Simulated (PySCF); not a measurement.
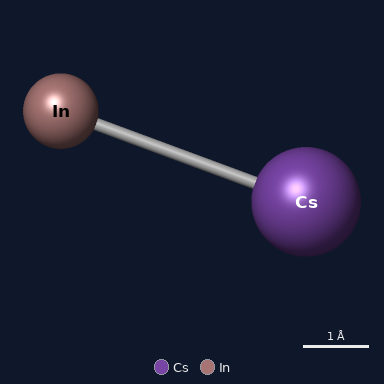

A diatomic species, drawn at its PW91/def2-SVPD (UKS) bond length. Charge −1, doublet. Singly occupied orbitals: π↑. Program: PySCF 2.14.0; Cs def2-SVPD with ECP46, In def2-SVPD with ECP28; scalar-relativistic core potentials.

Give the equilibrium distance, the harmonic wavenumber and the dissociation energy to ground-configuration atoms with M06/def2-SVPD (UKS); PW91/def2-SVPD (UKS); wB97X/def2-SVPD (UKS).

The species is CsIn⁻.

| level | r_e (Å) | ω_e (cm⁻¹) | D_e (eV) |
| --- | --- | --- | --- |
| M06/def2-SVPD (UKS) | 3.964 | 57 | 0.89 |
| PW91/def2-SVPD (UKS) | 4.076 | 50 | 0.87 |
| wB97X/def2-SVPD (UKS) | 4.033 | 53 | 0.50 |

The determinant isn't a pure spin state (⟨S²⟩ up to 1.15).
